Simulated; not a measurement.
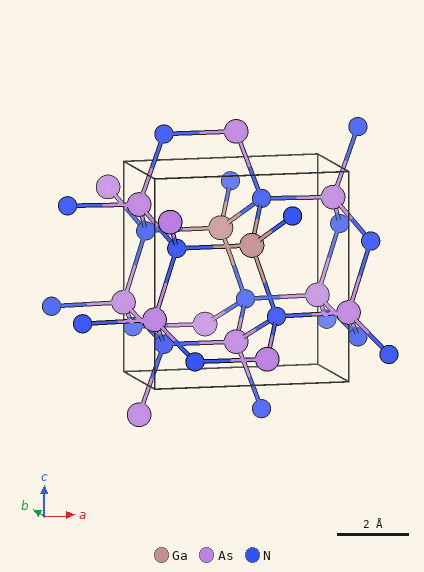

Solid GaAs$_{3}$N$_{4}$ (built on the MgZn3S4-6 type type), before the relaxation. Style: ball-and-stick. Shown: the cell of the calculation, slightly off an axis.

Computed with DFT, PBEsol, plane waves, PAW.

Input file:
```yaml
crystal:
  lattice:
    - [5.70431809, 0.0, 0.0]
    - [0.0, 3.48322676, 0.0]
    - [-0.00476349, 0.0, 6.04856481]
  atoms:
    - { symbol: Ga, position: [0.50036641, 0.0, 0.66653901] }
    - { symbol: As, position: [0.49957969, 0.5, 0.16671346] }
    - { symbol: As, position: [0.99926586, 0.5, 0.83652454] }
    - { symbol: As, position: [0.998685, 0.0, 0.32979588] }
    - { symbol: "N", position: [0.11304079, 0.0, 0.66541794] }
    - { symbol: "N", position: [0.12705943, 0.5, 0.16742999] }
    - { symbol: "N", position: [0.63032256, 0.5, 0.84347132] }
    - { symbol: "N", position: [0.62767926, 0.0, 0.32410885] }
kpoints:
  mp_grid: { grid: [4, 6, 4] }
hamiltonian:
  xc: pbesol
scf:
  occupations: { method: fermi_dirac, width: 0.03 }
relax:
  f_tol: 0.01
  cell: {}
  max_steps: 120
output:
  write_density: true
  write_potential: true
  elf: true
  volumetric_format: npy
```

Run as
```bash
dft run input.yaml --threads 4 --pin off --max-ram 4608MiB --backend cpu --events-out ev --progress --plain --runs-dir out
```

### Where does the relaxation end?

The atom that moves furthest relative to the cell is N7 (1.26 Å along [1 0 −2]). Largest moves by element: N 1.26 Å, As 0.61 Å, Ga 0.49 Å. The volume changes by +5.0 %, with a 5.704 → 5.577 Å (−2.2 %), b 3.483 → 2.995 Å (−14.0 %), c 6.049 → 7.562 Å (+25.0 %), β 90.0° → 91.8°. Some distances before and after: As2–N7 2.093 → 4.294 Å, As3–N6 2.130 → 3.851 Å, As4–N8 2.117 → 2.630 Å, As2–As2 3.483 → 2.995 Å. Near contacts open, among them: As2–N7 (2.09 → 4.29 Å), As3–N6 (2.13 → 3.85 Å). Among the angles between lasting bonds that change: Ga1–N7–As3 109.3° → 126.7°, N6–As2–N8 110.1° → 93.2°, Ga1–N8–As2 108.1° → 124.0°. The space group stays Pm (No. 6). Over 34 accepted moves (41 points after the start) the energy falls by 3.794 eV per cell of the calculation. Largest force component: 1.1 eV/Å at the start, 0.0022 eV/Å at the end. Pressure: −5.39 GPa at the start and 0.00 GPa at the end. The line search rejected the trial steps at points 14, 17, 30 of the run, counted from 0. At 4 points the geometry stayed and the basis and grid were re-selected for the new cell (energy shift of 84.8 meV per cell of the calculation at most each time).

Final geometry:

```xyz
8
Lattice="5.5759 0.0000 -0.0962 0.0000 2.9948 0.0000 -0.1066 0.0000 7.5616" Properties=species:S:1:pos:R:3 pbc="T T T"
Ga    2.9470    0.0000    4.5607
As    2.3540    1.4974    1.5517
As    0.0694    1.4974    5.9309
As    5.4330    0.0000    3.0033
N     0.9387    0.0000    4.9269
N     0.5664    1.4974    2.2010
N     3.9209    1.4974    5.1584
N     2.8375    0.0000    2.5771
```

The end point in the same view:

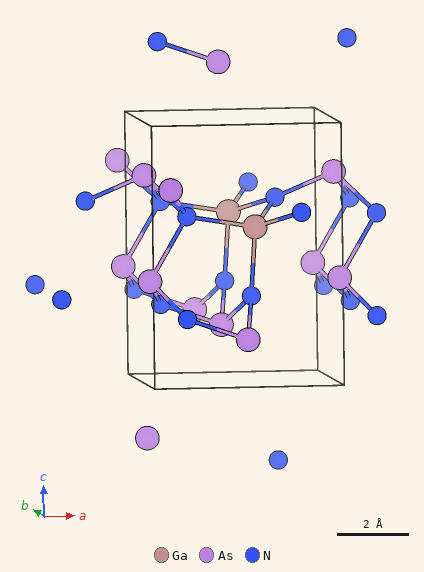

Cost: the PBEsol relaxation behind this (8 atoms in its input) took 5.2 min of wall time on 4 threads of Arm Neoverse V1, with a peak memory of 0.6 GiB. The host was shared, and the program was a development build.
